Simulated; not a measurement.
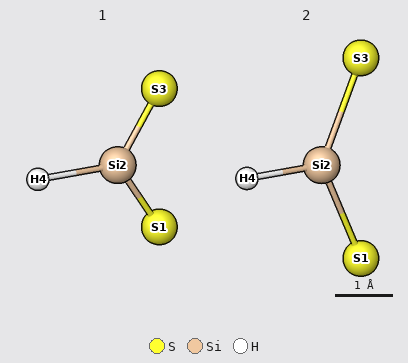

Two geometries of SiHS2 (charge −1), drawn at one scale. One is the start of a relaxation, the other its converged end. The picture is a ball-and-stick view, seen at a tilt.

The calculation used an electronic-structure code, RKS PBE-D4/def2-SVPD. Settings: force threshold 0.03 eV/Å; at most 250 steps.

Question: Which of the two is the end point?

Answer: Structure 2 is the relaxed one. The largest moves after the best rigid fit, 0.58 Å, are those of S1 and S3. Largest moves by element: S 0.58 Å, H 0.10 Å. Si stays in place. Among the contacts that change: S1–S3 2.574 → 3.732 Å, S1–Si2 1.541 → 2.029 Å, Si2–H4 1.622 → 1.520 Å. Among the angles between lasting bonds that change: S1–Si2–S3 113.3° → 133.7°, S1–Si2–H4 123.4° → 113.1°. The energy falls by 13.176 eV in 5 geometry steps. Largest force component: 33 eV/Å at the start, 0.019 eV/Å at the end.

Cost: the run behind this (4 atoms in its input) took 7.5 s (wall time) on 2 threads of Arm Neoverse V1. Command: `dft run in.yaml --threads 2 --pin off --events-out ev --progress --plain --max-ram 4352MiB`. The host was shared, and the program was a development build.
